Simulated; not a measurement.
C2H11NO3Si2

```yaml
atoms:
  - { symbol: Si, position_ang: [-0.4091, -0.1898, 0.5159] }
  - { symbol: N, position_ang: [-0.0508, -0.0674, 2.1753] }
  - { symbol: H, position_ang: [-0.6857, 0.3926, 2.7927] }
  - { symbol: H, position_ang: [0.8951, 0.0636, 2.4635] }
  - { symbol: O, position_ang: [0.9347, -0.7582, -0.1942] }
  - { symbol: Si, position_ang: [2.1473, -1.1518, -1.2001] }
  - { symbol: H, position_ang: [1.7220, -2.2260, -2.1169] }
  - { symbol: H, position_ang: [2.5613, 0.0160, -1.9995] }
  - { symbol: H, position_ang: [3.3021, -1.6255, -0.4160] }
  - { symbol: O, position_ang: [-0.8596, 1.2398, -0.1117] }
  - { symbol: C, position_ang: [-1.5249, 1.4547, -1.3268] }
  - { symbol: H, position_ang: [-2.4331, 0.8677, -1.3843] }
  - { symbol: H, position_ang: [-1.7769, 2.5049, -1.3902] }
  - { symbol: H, position_ang: [-0.8886, 1.2024, -2.1698] }
  - { symbol: O, position_ang: [-1.6595, -1.1963, 0.2372] }
  - { symbol: C, position_ang: [-1.7114, -2.5533, 0.5826] }
  - { symbol: H, position_ang: [-1.4241, -2.7071, 1.6167] }
  - { symbol: H, position_ang: [-2.7274, -2.8987, 0.4459] }
  - { symbol: H, position_ang: [-1.0572, -3.1393, -0.0547] }
```

Level of theory: RHF/6-31G*.

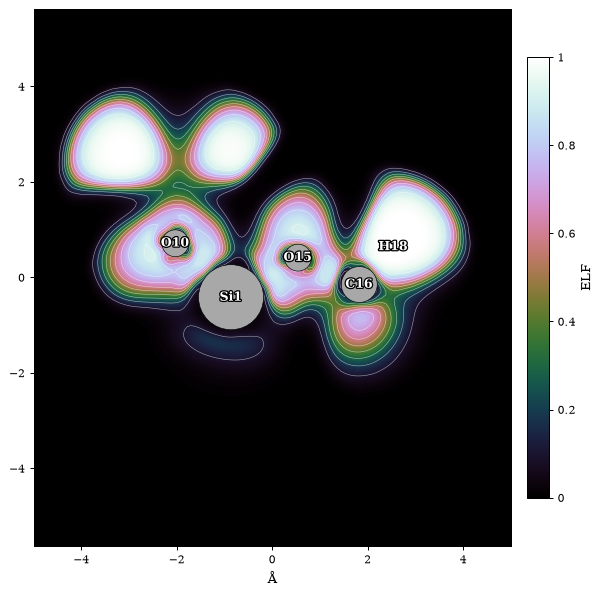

Figure 1. ELF on the plane of atoms Si1, O15 and C16. Grey discs cover the atomic cores.

**Describe what can be read from this map.**

- The plane passes through Si, O, C and H nuclei.
- C–O (1.40 Å): the ELF peaks at about 0.85 between the atoms: a shared but strongly polarised pair.
- Si–O (1.63 Å): the ELF peaks at about 0.90 between the atoms: a short, strongly polar bond.
- C–H (1.08 Å): the ELF climbs to about 1 towards the hydrogen, as it does in any bond to H (a covalent bond by its length).
- The ELF also peaks beside O10 and O15, away from the bonds: lone-pair regions.

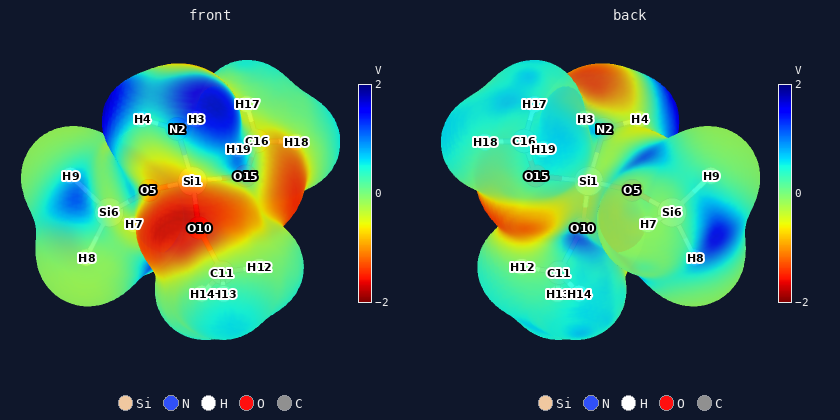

Figure 2. The electrostatic potential painted on the density surface at 0.002 e/bohr³, seen from the front and from behind; the colour scale runs from red (negative) to blue (positive).

**Which sites attract a positive test charge, and which a negative one?**

A positive charge is drawn to the negative regions and a negative charge to the positive ones. The most negative region (about −1.6 V, or −37 kcal/mol for a unit charge) lies over O10, the most positive (about +1.7 V, or +39 kcal/mol for a unit charge) over H3 and H4. O10 is a likely acceptor of a hydrogen bond.

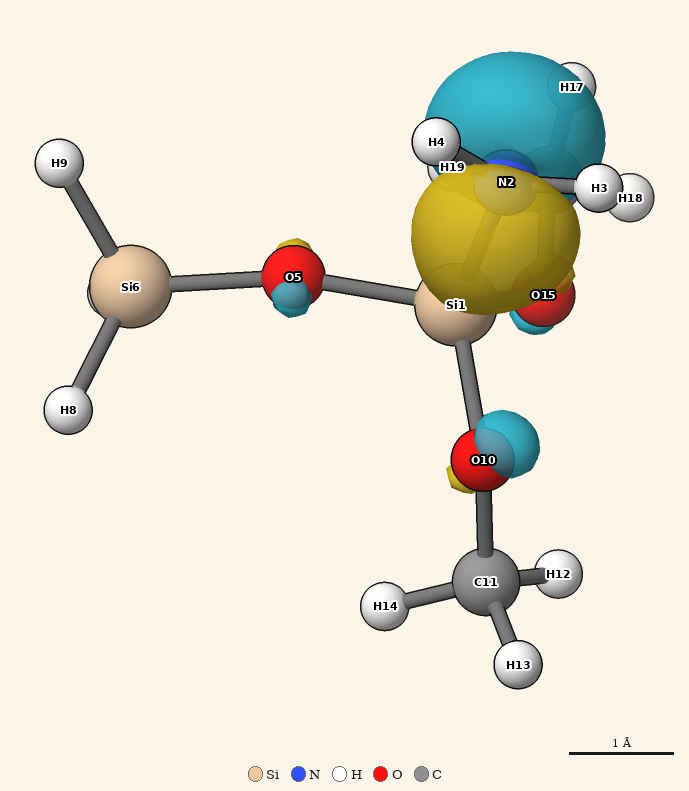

Figure 3. The HOMO at ±0.2 Å⁻³ᐟ² (yellow and cyan are the two phases), seen at a tilt.

**Describe this orbital and give its energy.**

By Hirshfeld shares it lies mainly on N2 (about 70 %); largely a lone pair of N2. Its energy is −11.12 eV.

Cost: the run behind this (19 atoms in its input) needed 48 s on 4 threads of AMD EPYC 9R45 (Zen 5), with a peak memory of 0.49 GiB. Launch command: `dft run input.yaml --threads 4 --pin off --max-ram 5120MiB --backend cpu --events-out ev --progress --plain --runs-dir out`. The host was shared with other jobs. The program was a development build.
